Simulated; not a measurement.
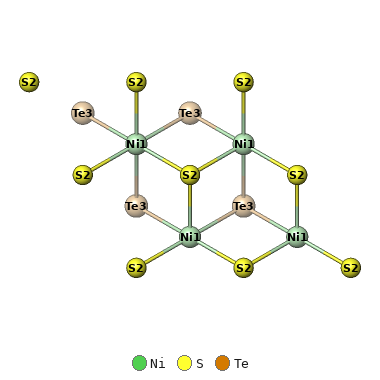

The system is Si on a two-dimensional sheet of NiTeS of the 1T type (3 atoms of substrate and one adsorbate in a 1 × 1 cell); the picture shows it without the atoms that are moved over the map. Si is moved over the surface cell; relaxed at each place: the height of the adsorbate's atoms; substrate rigid; the origin of the map has the adsorbate above S2. Places are given modulo a cell vector. The map is drawn in real space over the plane of the surface. The scan uses a 6 × 6 grid; 10 points were computed and 26 follow by symmetry. Energies: meV, counted from the lowest grid point. With one adsorbate in each 1 × 1 cell, its nearest image is 3.5 Å away, so neighbouring adsorbates interact. Theory: DFT PBE+D3(BJ), scalar-relativistic, plane waves, PAW. Settings: cutoff 420 eV, k-mesh 9×9×1, gaussian smearing 0.1 eV, spin-polarised.

Range: position of Si4 along the first surface vector from 0.000 to 0.833; position of Si4 along the second surface vector from 0.000 to 0.833.

Question: What landscape does the calculation give?

Answer: The lowest grid point is at the top site over a surface S atom, (0/6, 0/6) of the cell vectors. There is a further well near a threefold hollow over a second-layer Ni atom, (4/6, 2/6) of the cell vectors (206 meV above the lowest at that grid point). The highest grid point, a threefold hollow over a third-layer Te atom, (2/6, 4/6) of the cell vectors, lies 427 meV above the lowest. On the interpolated surface the easiest way out of the lowest well to the well at about (0.61, 0.39) of the cell vectors passes a barrier of about 290 meV. At the lowest point the adsorbate has 1 S at 2.16 Å as nearest neighbours, at the highest 3 S at 2.58 Å. Its relaxed height above the top atom is 2.16 Å at the lowest and 1.63 Å at the highest point.

```csv
"second ↓, first →",0/6,1/6,2/6,3/6,4/6,5/6
5/6,99,258,367,367,258,99
4/6,289,367,427,367,289,245
3/6,253,367,367,253,244,244
2/6,289,258,289,244,206,244
1/6,99,99,245,244,244,245
0/6,0,99,289,253,289,99
```

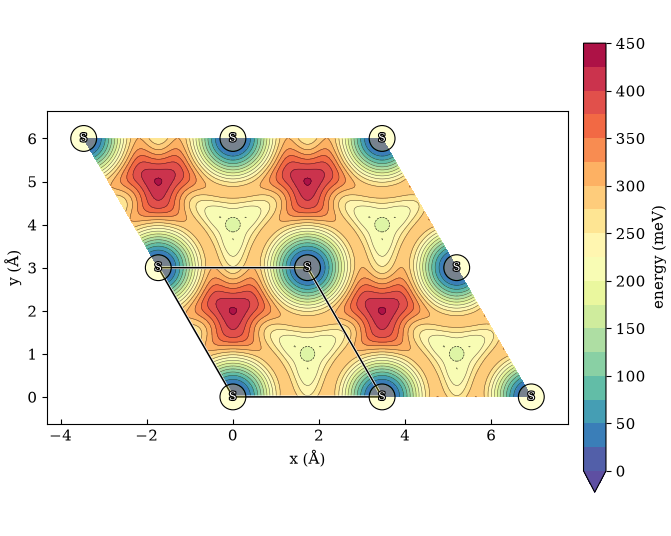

The picture shows filled contours, labelled circles for the atoms of the top layer and small ones for the second layer, the outline of one cell of the 2 × 2 shown. Between grid points the surface is interpolated.

Each point was launched as `dft run input.yaml --threads 1 --pin off --max-ram 3072MiB --backend cpu --events-out ev --progress --plain --runs-dir out`. The whole map (10 points run) took 13 min on 1 thread of Intel(R) Xeon(R) 6975P-C (Granite Rapids) (shared host).
